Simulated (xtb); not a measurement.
# C4H11B (SMILES [H]B([H])CC(C)C) at GFN1-xTB

What is the electronic atomisation energy of C4H11B at GFN1-xTB? 

The calculation is run with xtb 6.7.1.

6 further runs of the same task are left out: 6 set aside as unsound or not needed.

## (1) Starting point

The species is C4H11B (16 atoms), meant as a singlet with charge 0. As SMILES, `[H]B([H])CC(C)C`. Geometry: relaxed at GFN2-xTB. This is one conformer, not always the lowest.

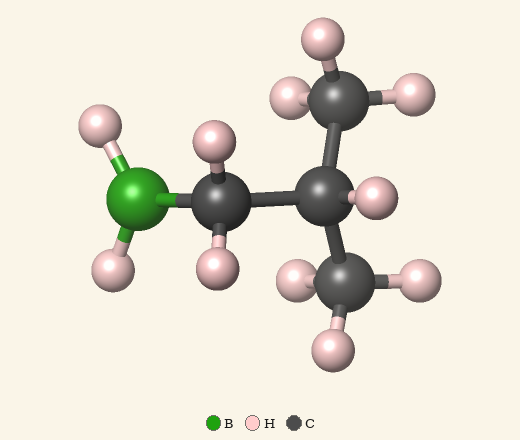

The structure, seen from a chosen angle (boron green, hydrogen pink, carbon dark grey).

## (2) Energy and gradient at GFN1-xTB

mol.xyz

```xyz
16

B      0.797330     1.291000     1.221280
H      1.966520     1.302260     1.263110
H      0.224900     2.308990     1.148470
C      0.002870    -0.071290     1.275850
C     -0.369820    -0.626120    -0.119530
C      0.883360    -0.918970    -0.939620
C     -1.285720     0.335220    -0.871810
H     -0.932180     0.047720     1.829230
H      0.577390    -0.849190     1.784290
H     -0.911330    -1.569130     0.027230
H      1.419420     0.003480    -1.152690
H      0.618570    -1.391970    -1.883860
H      1.551080    -1.585880    -0.398850
H     -0.764730     1.264690    -1.087710
H     -2.170100     0.566160    -0.282390
H     -1.607570    -0.106970    -1.813000
```

Command:

```bash
xtb mol.xyz --chrg 0 --json --grad --gfn 1 --parallel 1 | tee run.log
```

Log:

```text
* xtb version 6.7.1
[...]
          :  # basis functions                  42          :
[...]
          :  # electrons                        30          :
[...]
          :  Hamiltonian                  GFN1-xTB          :
[...]
          :  net charge                          0          :
          :  unpaired electrons                  0          :
[...]
   *** convergence criteria satisfied after 9 iterations ***
[...]
         ::                     SUMMARY                     ::
         :::::::::::::::::::::::::::::::::::::::::::::::::::::
         :: total energy             -15.765795967265 Eh    ::
         :: gradient norm              0.018949574363 Eh/a0 ::
         :: HOMO-LUMO gap              4.513509443582 eV    ::
         ::.................................................::
         :: SCC energy               -15.988037497125 Eh    ::
         :: -> electrostatic           0.002136055010 Eh    ::
         :: repulsion energy           0.227777672706 Eh    ::
         :: dispersion energy         -0.005536142846 Eh    ::
         :: halogen bond corr.         0.000000000000 Eh    ::
         :: add. restraining           0.000000000000 Eh    ::
         :: total charge               0.000000000000 e     ::
         :::::::::::::::::::::::::::::::::::::::::::::::::::::
[...]
        15        2.0000           -0.4461985             -12.1417 (HOMO)
        16                         -0.2803300              -7.6282 (LUMO)
[...]
          | TOTAL ENERGY              -15.765795967265 Eh   |
          | GRADIENT NORM               0.018949574363 Eh/α |
          | HOMO-LUMO GAP               4.513509443582 eV   |
           -------------------------------------------------
[...]
```

Standard error:

```text
normal termination of xtb
```

Run time: 0.042 s. Hardware: 1 thread of Arm Neoverse N1, shared host.

## (3) The B atom: a single-point energy at GFN1-xTB

xtb.inp

```
$chrg 0
$spin 1
$end
```

in.coord

```
$coord angs
     0.0000000     0.0000000     0.0000000  B
$end
```

Command:

```bash
xtb in.coord --input xtb.inp --sp --json --gfn 1 -P 1 > out.txt 2> xtb.err
```

Log:

```text
* xtb version 6.7.1
[...]
          :  # basis functions                   4          :
[...]
          :  # electrons                         3          :
[...]
          :  Hamiltonian                  GFN1-xTB          :
[...]
          :  net charge                          0          :
          :  unpaired electrons                  1          :
[...]
   *** convergence criteria satisfied after 3 iterations ***
[...]
         ::                     SUMMARY                     ::
         :::::::::::::::::::::::::::::::::::::::::::::::::::::
         :: total energy              -1.199869627501 Eh    ::
         :: gradient norm              0.000000000000 Eh/a0 ::
         :: HOMO-LUMO gap              0.000000000000 eV    ::
         ::.................................................::
         :: SCC energy                -1.199869627501 Eh    ::
         :: -> electrostatic           0.000000000000 Eh    ::
         :: repulsion energy           0.000000000000 Eh    ::
         :: dispersion energy          0.000000000000 Eh    ::
         :: halogen bond corr.         0.000000000000 Eh    ::
         :: add. restraining           0.000000000000 Eh    ::
         :: total charge              -0.000000000000 e     ::
         :::::::::::::::::::::::::::::::::::::::::::::::::::::
[...]
         2        0.3333           -0.2794758              -7.6049 (HOMO)
         3        0.3333           -0.2794758              -7.6049 (LUMO)
[...]
          | TOTAL ENERGY               -1.199869627501 Eh   |
          | GRADIENT NORM               0.000000000000 Eh/α |
          | HOMO-LUMO GAP               0.000000000000 eV   |
           -------------------------------------------------
[...]
```

Standard error:

```text
normal termination of xtb
```

Wall time 0.022 s (1 thread of Arm Neoverse N1, shared host).

## (4) The C atom: the energy at GFN1-xTB

.CHRG

```
0
```

.UHF

```
2
```

struc.tmol

```
$coord
      0.000000000000      0.000000000000      0.000000000000  c
$end
```

Run the same way, it converges to -1.73932 Eh (log not shown).

## (5) The H atom: a single-point energy at GFN1-xTB

.CHRG is that of step 4.

.UHF

```
1
```

start.xyz

```xyz
1

H      0.00000000     0.00000000     0.00000000
```

Run the same way, it converges to -0.40143 Eh (log not shown).

## (6) Summary of results

At GFN1-xTB:

| quantity | value |
| --- | --- |
| molecule: total energy | -15.76580 Eh |
| molecule: dipole moment | 0.80 D |
| molecule: HOMO energy | -12.14 eV |
| molecule: LUMO energy | -7.63 eV |
| molecule: HOMO–LUMO gap | 4.51 eV |
| molecule: dispersion energy | -14.54 kJ/mol |
| molecule: largest force on an atom | 0.705 eV/Å |
| B atom: total energy | -1.19987 Eh |
| B atom: dipole moment | 0.00 D |
| B atom: HOMO energy (partly filled) | -7.60 eV |
| B atom: LUMO energy | -7.60 eV |
| C atom: total energy | -1.73932 Eh |
| C atom: dipole moment | 0.00 D |
| C atom: HOMO energy (partly filled) | -10.05 eV |
| C atom: LUMO energy | -10.05 eV |
| H atom: total energy | -0.40143 Eh |
| H atom: dipole moment | 0.00 D |
| H atom: HOMO energy (partly filled) | -10.92 eV |
| electronic atomisation energy | 86.884 eV |

What this shows: The method runs without spin polarisation, so open shells lack the exchange term that lowers high spin: such energies come out too high. The largest force (molecule) is 0.71 eV/Å: the shape isn't a stationary point for this species at this level. Taking the molecule apart into free atoms costs 86.88 eV (2004 kcal/mol), before zero-point energy and without spin-orbit coupling. Tight-binding and semi-empirical models aren't fitted to free atoms, so this value can be far from the true one.
